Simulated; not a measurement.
BFH$_{2}$···HBr

Input

```
crystal:
  periodic: [false, false, false]
  atoms:
    - { symbol: B, position_ang: [-0.007487, 0.265061, -0.03484] }
    - { symbol: F, position_ang: [-0.008321, 0.429868, 1.289108] }
    - { symbol: H, position_ang: [1.068147, 0.242331, -0.603678] }
    - { symbol: H, position_ang: [-1.085043, 0.197668, -0.597325] }
    - { symbol: Br, position_ang: [0.112181, -2.808724, 0.98101] }
    - { symbol: H, position_ang: [0.065224, -1.609404, 1.888025] }
basis:
  gaussian: { orbitals: def2-SVP }
hamiltonian:
  xc: pbe
  dispersion: d4
relax:
  f_tol: 0.03
  max_steps: 50
output:
  orbitals: {}
```

Run with:

```sh
dft run input.yaml --threads 1 --pin off --max-ram 2048MiB --backend cpu --events-out ev --progress --plain --runs-dir out
```

The fields are those of the run's last geometry, not of the input's.

Level of theory: RKS PBE-D4/def2-SVP.

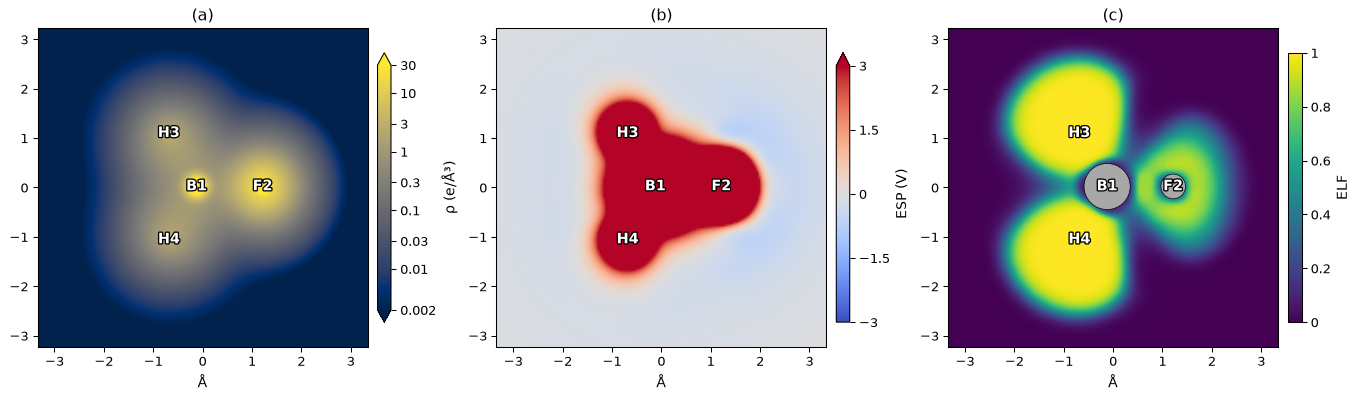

Figure 1. (a) total electron density; (b) molecular electrostatic potential; (c) ELF on the plane of atoms F2, B1 and H3. Grey discs cover the atomic cores in the ELF map.

What does the map show?

Answer. The section cuts through B, F and H sites. B–F (1.34 Å): the density is about 2.1 e/Å³ at the midpoint; the ELF peaks at about 0.85 between the atoms, as expected for a shared but strongly polarised pair. B–H (1.22 Å): ρ at the midpoint is about 1.2 e/Å³; the ELF climbs to about 1 towards the hydrogen, as it does in any bond to H; an ordinary covalent bond to hydrogen. The ELF also peaks beside F2, away from the bonds: lone-pair regions. Outside the dense part of the complex the potential is most negative (−0.7 V) near F2.

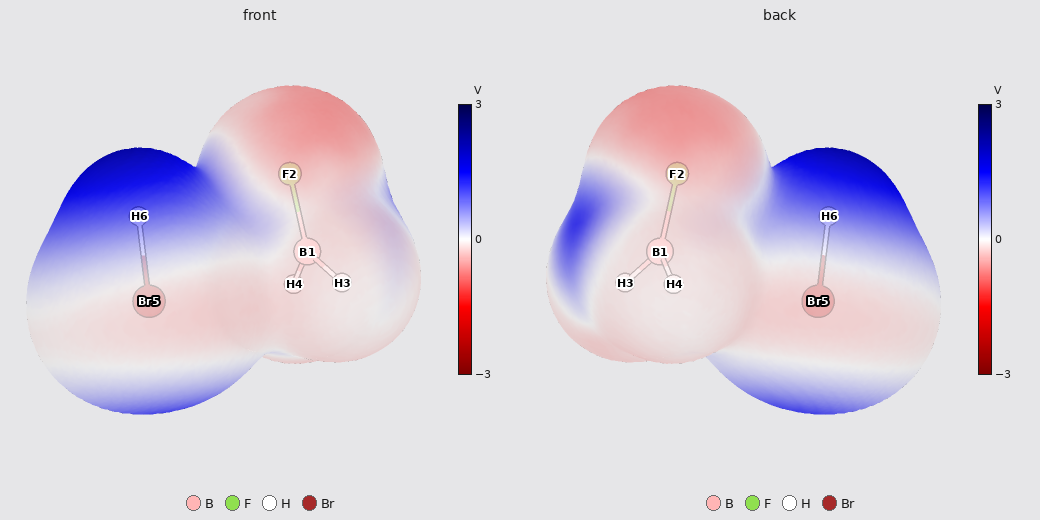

Figure 2. The electrostatic potential painted on the density surface at 0.002 e/bohr³, seen from the front and from behind; the colour scale runs from red (negative) to blue (positive).

Describe the electrostatic potential map.

Answer. The most negative region (about −0.6 V) lies over F2, the most positive (about +2.1 V) over H6. Br5 shows a σ-hole: about +1.1 V at the tip opposite its bond, against about −0.2 V on its flanks.

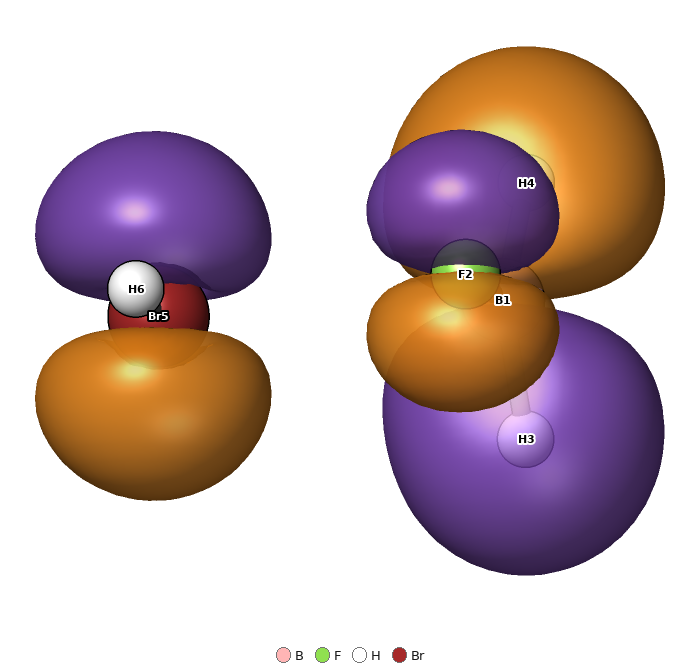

Figure 3. The HOMO at ±0.08 Å⁻³ᐟ² (orange and purple are the two phases), seen from one side.

What is the character of this orbital?

Answer. It lies mainly on B1 (about 25 %), F2 (about 20 %), H3 (about 20 %), H4 (about 20 %) and Br5 (about 15 %). Its energy is −7.21 eV.

Run time: the PBE-D4/def2-SVP relaxation behind this (6 atoms in its input) took 21 s (wall time) on one thread of Arm Neoverse V2, with a peak memory of 0.14 GiB. The host was shared, so the time is rough. The program was a development build.
